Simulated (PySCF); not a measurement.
# WO4 (-2): NMR shieldings

Aim: compute the NMR shieldings of WO4 (-2) (`[O]=[W-2](=[O])(=[O])=[O]`).

Computed with PySCF 2.14.0 and routines of our own; the level stands in each step. Atoms count from 0.

4 further runs of the same task are left out: 4 for a known fault of the program.

## (1) The system as given

5 atoms, charge -2, multiplicity 1; geometry from: GFN2-xTB.

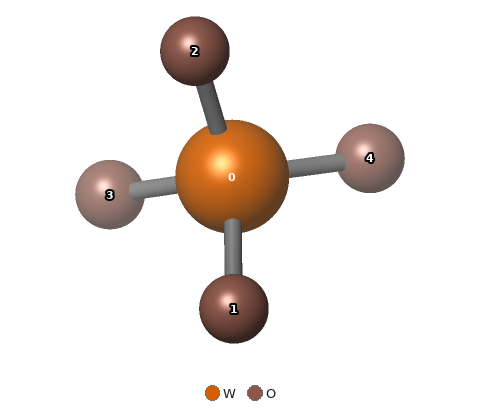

The starting geometry (tungsten orange, oxygen brown); sticks join atoms by distance alone.

## (2) Optimising the geometry at PBE0-D3(BJ)/def2-SVP

What the job is given:

```
{"job": {"xc": "PBE0", "basis": "def2-SVP", "d3": "d3bj", "grid": 1, "maxiter": 30, "shake": 0.03, "kind": "geom"}, "charge": -2, "multiplicity": 1}
W      0.061180    -0.077340     0.012670
O     -0.005780    -0.032260     1.797030
O      1.635900     0.004660    -0.637250
O     -0.757650     1.482830    -0.591630
O     -0.858800    -1.488370    -0.642950
```

Launch:

```
OMP_NUM_THREADS=1 python heavy_run.py task.json out
```

One launch serves the whole session: the jobs run in the order shown.

Standard output:

```text
step   0  E = -367.55057612  max force = 0.115314
step   1  E = -367.56081642  max force = 0.050146
step   2  E = -367.56326440  max force = 0.009945
step   3  E = -367.56347551  max force = 0.005744
step   4  E = -367.56355658  max force = 0.001050
step   5  E = -367.56355810  max force = 0.000599
step   6  E = -367.56356047  max force = 0.000197
optimisation converged
```

Run time: 28 s. Hardware: 1 thread of Arm Neoverse V1, shared host; peak memory 0.34 GiB.

The steps of the relaxation:

```tsv
step	energy from step 0 (eV)	largest force component (eV/Å)
0	0.0000	5.9297
1	-0.2787	2.5786
2	-0.3453	0.5114
3	-0.3510	0.2954
4	-0.3532	0.0540
5	-0.3533	0.0308
6	-0.3533	0.0101
```

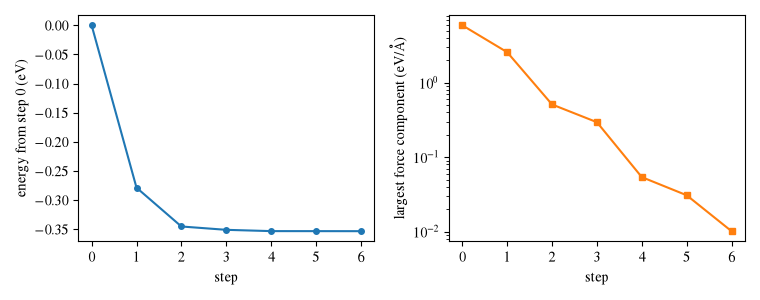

Energy and force, step by step.

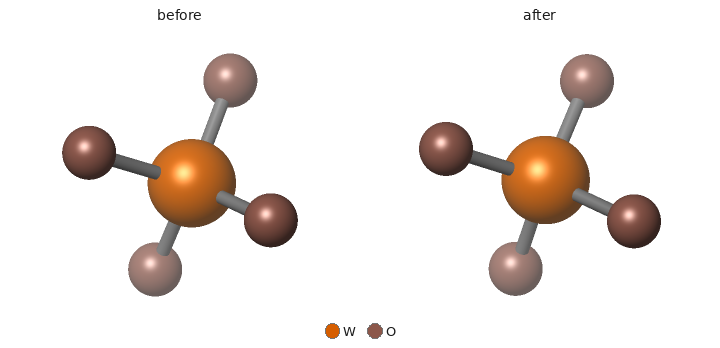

Before and after, at one scale.

Close pairs (by a distance rule), those that changed most:

```tsv
bond	before (Å)	after (Å)	change (Å)
W0–O2	1.706	1.792	+0.086
W0–O3	1.863	1.792	-0.071
W0–O4	1.808	1.792	-0.016
W0–O1	1.786	1.792	+0.005
```

The final coordinates are the input of the step that follows.

```tsv
at the end point	value
point group (found at 0.08 Å tolerance)	Td
rotational constants (GHz, main isotopes)	3.692, 3.690, 3.689
```

## (3) NMR shieldings: PBE/pcSseg-1 W:us-x2c-TZVPall-2c, spin–orbit

What the job is given:

```
{"job": {"xc": "PBE", "basis": {"default": "pcSseg-1", "W": "us-x2c-TZVPall-2c"}, "rel": "so", "kind": "hnmr"}, "charge": -2, "multiplicity": 1}
W      0.014572    -0.022074    -0.012483
O      0.030927    -0.038285     1.778952
O      1.698357    -0.043753    -0.624295
O     -0.811339     1.460226    -0.589115
O     -0.857667    -1.466593    -0.615189
```

Method: PBE/pcSseg-1 W:us-x2c-TZVPall-2c GIAO NMR shielding, X2C with spin-orbit coupling, screened-nuclear two-electron part, Gaussian nuclei, gas phase.

Standard output:

```text
spin-free SCF
coarse grid: 29656 points
cycle   1  E = -16442.6294060311  dE =  1.170e+00  |g| = 3.592e+00  |ddm| = 3.032e+00
cycle   2  E = -16422.2928983636  dE =  2.034e+01  |g| = 9.944e+00  |ddm| = 1.646e+01
cycle   3  E = -16444.7065245397  dE = -2.241e+01  |g| = 6.456e-01  |ddm| = 1.546e+01
cycle   4  E = -16444.6526914993  dE =  5.383e-02  |g| = 7.844e-01  |ddm| = 6.994e-01
cycle   5  E = -16444.7638190955  dE = -1.111e-01  |g| = 2.488e-01  |ddm| = 5.779e-01
cycle   6  E = -16444.7710958389  dE = -7.277e-03  |g| = 1.444e-01  |ddm| = 1.712e-01
cycle   7  E = -16444.7738359888  dE = -2.740e-03  |g| = 7.920e-02  |ddm| = 7.171e-02
cycle   8  E = -16444.7745439262  dE = -7.079e-04  |g| = 4.863e-02  |ddm| = 5.651e-02
cycle   9  E = -16444.7749549629  dE = -4.110e-04  |g| = 1.446e-02  |ddm| = 3.359e-02
cycle  10  E = -16444.7749970682  dE = -4.211e-05  |g| = 1.330e-03  |ddm| = 1.123e-02
cycle  11  E = -16444.7749973996  dE = -3.315e-07  |g| = 2.172e-04  |ddm| = 8.850e-04
final grid: 60424 points
cycle  12  E = -16444.7575123397  dE = -2.339e-05  |g| = 1.591e-03  |ddm| = 1.772e-03
cycle  13  E = -16444.7575090996  dE =  3.240e-06  |g| = 4.390e-03  |ddm| = 2.971e-03
cycle  14  E = -16444.7575124483  dE = -3.349e-06  |g| = 7.807e-04  |ddm| = 2.792e-03
cycle  15  E = -16444.7575124830  dE = -3.473e-08  |g| = 6.848e-04  |ddm| = 6.912e-04
cycle  16  E = -16444.7575125655  dE = -8.247e-08  |g| = 7.819e-05  |ddm| = 4.018e-04
cycle  17  E = -16444.7575125666  dE = -1.106e-09  |g| = 4.104e-06  |ddm| = 4.491e-05
converged SCF energy = -16444.7575125666
two-component SCF
cycle   1  E = -16437.4477950785  dE = -1.644e+04  |FDS-SDF| = 3.177e+02
cycle   2  E = -16456.6573436464  dE = -1.921e+01  |FDS-SDF| = 5.818e-01
cycle   3  E = -16456.6571401051  dE =  2.035e-04  |FDS-SDF| = 1.032e-01
cycle   4  E = -16456.6530113889  dE =  4.129e-03  |FDS-SDF| = 1.775e-01
cycle   5  E = -16456.6570575021  dE = -4.046e-03  |FDS-SDF| = 5.665e-02
cycle   6  E = -16456.6576363480  dE = -5.788e-04  |FDS-SDF| = 5.379e-03
cycle   7  E = -16456.6576399248  dE = -3.577e-06  |FDS-SDF| = 1.582e-03
cycle   8  E = -16456.6576404788  dE = -5.540e-07  |FDS-SDF| = 1.843e-04
cycle   9  E = -16456.6576404720  dE =  6.832e-09  |FDS-SDF| = 2.560e-04
cycle  10  E = -16456.6576404847  dE = -1.272e-08  |FDS-SDF| = 7.273e-06
converged, E = -16456.6576404847

Field gradients (au) and densities at the nuclei (bohr^-3)
atom        Vxx        Vyy        Vzz        centre      nuclear mean
  0 W      0.0002     0.0102    -0.0105    1391611.037    1315432.324
  1 O     -0.0590    -0.0595     0.1185        282.573        282.573
  2 O     -0.0595    -0.0595     0.1190        282.573        282.573
  3 O     -0.0588    -0.0600     0.1187        282.573        282.573
  4 O     -0.0589    -0.0594     0.1183        282.573        282.573
without picture change
  0 W                           -0.0118                   3604568.484

Core orbital energies (eV)
atom   shell        mean    spread
  0 W  1s       -69232.387   0.000
  0 W  2s       -11938.650   0.000
  0 W  3s        -2741.239   0.000
  0 W  4s         -556.144   0.000
  0 W  5s          -68.148   0.000
  0 W  2p1/2    -11414.272   0.000
  0 W  2p3/2    -10069.139   0.000
  0 W  3p1/2     -2508.457   0.000
  0 W  3p3/2     -2216.953   0.000
  0 W  4p1/2      -459.645   0.000
  0 W  4p3/2      -392.075   0.000
  0 W  5p1/2       -39.781   0.000
  0 W  5p3/2       -30.352   0.001
  0 W  3d3/2     -1825.882   0.000
  0 W  3d5/2     -1762.740   0.001
  0 W  4d3/2      -233.792   0.000
  0 W  4d5/2      -221.283   0.008
  0 W  4f5/2       -22.985   0.013
  0 W  4f7/2       -20.807   0.035

vertical triplet (scalar unrestricted SCF): 4.338 eV

Shielding tensors (ppm)
atom      isotropic    diamagn.    paramagn.     s11        s22        s33       span
  0 W      4266.84     7778.35    -3511.51    4262.88    4266.51    4271.12       8.24
  1 O      -159.38      401.41     -560.80    -252.34    -251.87      26.07     278.41
  2 O      -159.36      401.40     -560.76    -252.17    -251.91      26.01     278.17
  3 O      -159.28      401.41     -560.69    -252.16    -251.77      26.10     278.26
  4 O      -159.34      401.41     -560.74    -252.13    -251.98      26.10     278.23
```

Run time: 69 s. Hardware: 1 thread of Arm Neoverse V1, shared host; peak memory 0.93 GiB.

Key values:

```tsv
quantity	value
energy from spin-orbit coupling	-11.9001 Eh
```

## (4) NMR shieldings: PBE/pcSseg-1 W:us-x2c-TZVPall-2c, spin-free

What the job is given:

```
{"job": {"xc": "PBE", "basis": {"default": "pcSseg-1", "W": "us-x2c-TZVPall-2c"}, "rel": "sf", "kind": "hnmr"}, "charge": -2, "multiplicity": 1}
W      0.014572    -0.022074    -0.012483
O      0.030927    -0.038285     1.778952
O      1.698357    -0.043753    -0.624295
O     -0.811339     1.460226    -0.589115
O     -0.857667    -1.466593    -0.615189
```

Method: PBE/pcSseg-1 W:us-x2c-TZVPall-2c GIAO NMR shielding, spin-free X2C, Gaussian nuclei, gas phase.

Standard output:

```text
spin-free SCF
coarse grid: 29656 points
cycle   1  E = -16442.6294060311  dE =  1.170e+00  |g| = 3.592e+00  |ddm| = 3.032e+00
cycle   2  E = -16422.2928983636  dE =  2.034e+01  |g| = 9.944e+00  |ddm| = 1.646e+01
cycle   3  E = -16444.7065245397  dE = -2.241e+01  |g| = 6.456e-01  |ddm| = 1.546e+01
cycle   4  E = -16444.6526914993  dE =  5.383e-02  |g| = 7.844e-01  |ddm| = 6.994e-01
cycle   5  E = -16444.7638190955  dE = -1.111e-01  |g| = 2.488e-01  |ddm| = 5.779e-01
cycle   6  E = -16444.7710958389  dE = -7.277e-03  |g| = 1.444e-01  |ddm| = 1.712e-01
cycle   7  E = -16444.7738359888  dE = -2.740e-03  |g| = 7.920e-02  |ddm| = 7.171e-02
cycle   8  E = -16444.7745439262  dE = -7.079e-04  |g| = 4.863e-02  |ddm| = 5.651e-02
cycle   9  E = -16444.7749549629  dE = -4.110e-04  |g| = 1.446e-02  |ddm| = 3.359e-02
cycle  10  E = -16444.7749970682  dE = -4.211e-05  |g| = 1.330e-03  |ddm| = 1.123e-02
cycle  11  E = -16444.7749973996  dE = -3.315e-07  |g| = 2.172e-04  |ddm| = 8.850e-04
final grid: 60424 points
cycle  12  E = -16444.7575123397  dE = -2.339e-05  |g| = 1.591e-03  |ddm| = 1.772e-03
cycle  13  E = -16444.7575090996  dE =  3.240e-06  |g| = 4.390e-03  |ddm| = 2.971e-03
cycle  14  E = -16444.7575124483  dE = -3.349e-06  |g| = 7.807e-04  |ddm| = 2.792e-03
cycle  15  E = -16444.7575124830  dE = -3.473e-08  |g| = 6.848e-04  |ddm| = 6.912e-04
cycle  16  E = -16444.7575125655  dE = -8.247e-08  |g| = 7.819e-05  |ddm| = 4.018e-04
cycle  17  E = -16444.7575125666  dE = -1.106e-09  |g| = 4.104e-06  |ddm| = 4.491e-05
converged SCF energy = -16444.7575125666
check of the scalar solution
cycle   1  E = -16444.7575125667  dE = -1.644e+04  |FDS-SDF| = 4.105e-06
cycle   2  E = -16444.7575125668  dE = -1.091e-10  |FDS-SDF| = 4.937e-06
converged, E = -16444.7575125668

Field gradients (au) and densities at the nuclei (bohr^-3)
atom        Vxx        Vyy        Vzz        centre      nuclear mean
  0 W      0.0002     0.0099    -0.0102    1384934.225    1308855.668
  1 O     -0.0539    -0.0545     0.1084        282.572        282.572
  2 O     -0.0544    -0.0545     0.1089        282.572        282.572
  3 O     -0.0537    -0.0549     0.1087        282.572        282.572
  4 O     -0.0539    -0.0543     0.1082        282.572        282.572
without picture change
  0 W                           -0.0121                   3605059.732

Core orbital energies (eV)
atom   shell        mean    spread
  0 W  1s       -69245.842   0.000
  0 W  2s       -11941.704   0.000
  0 W  3s        -2742.174   0.000
  0 W  4s         -556.408   0.000
  0 W  5s          -68.205   0.000
  0 W  2p       -10478.679   0.000
  0 W  3p        -2306.483   0.000
  0 W  4p         -412.750   0.000
  0 W  5p          -33.182   0.001
  0 W  3d        -1788.359   0.002
  0 W  4d         -226.366   0.013
  0 W  4f          -21.841   0.063

Shielding tensors (ppm)
atom      isotropic    diamagn.    paramagn.     s11        s22        s33       span
  0 W       939.78     8901.50    -7961.72     936.37     939.47     943.49       7.12
  1 O      -156.26      401.25     -557.51    -237.20    -236.73       5.15     242.36
  2 O      -156.25      401.24     -557.49    -237.05    -236.79       5.09     242.14
  3 O      -156.16      401.25     -557.41    -237.02    -236.62       5.17     242.19
  4 O      -156.21      401.24     -557.45    -236.99    -236.83       5.18     242.17
```

It took 17 s on 1 thread of Arm Neoverse V1, shared host; peak memory 0.77 GiB.

## (5) Shieldings side by side

```tsv
run	W0	O4	O1	O3	O2	time
step 3, PBE/pcSseg-1 W:us-x2c-TZVPall-2c, spin–orbit	4266.8	-159.3	-159.4	-159.3	-159.4	69 s
step 4, PBE/pcSseg-1 W:us-x2c-TZVPall-2c, spin-free	939.8	-156.2	-156.3	-156.2	-156.2	17 s
```

## (6) Summary of results

| quantity | value |
| --- | --- |
| point group | Td |
| rotational constants (main isotopes) | 3.69, 3.69, 3.69 GHz |
| energy from spin-orbit coupling (step 3, PBE/pcSseg-1 W:us-x2c-TZVPall-2c, spin–orbit) | -11.9001 Eh |
| shieldings (step 3, PBE/pcSseg-1 W:us-x2c-TZVPall-2c, spin–orbit) | W0 4266.8, O1 -159.4, O2 -159.4, O3 -159.3, O4 -159.3 ppm |
| shieldings (step 4, PBE/pcSseg-1 W:us-x2c-TZVPall-2c, spin-free) | W0 939.8, O1 -156.3, O2 -156.2, O3 -156.2, O4 -156.2 ppm |

The start was shaken at random, so part of the energy gained undoes that. Relaxing lowered the energy by 0.353 eV in 6 steps; the close pair that moved most is W0–O2, from 1.706 to 1.792 Å. No frequency check was run at this level, so the end point may be a saddle. In steps 3, 4 the highest level lies above zero, so the outer electrons are held by the basis. A contracted two-component basis is stiff near heavy nuclei, so the absolute shieldings of the heavy atoms from it are rough. W0 moves most between the runs, by 3327 ppm; the labels say what changes from run to run.
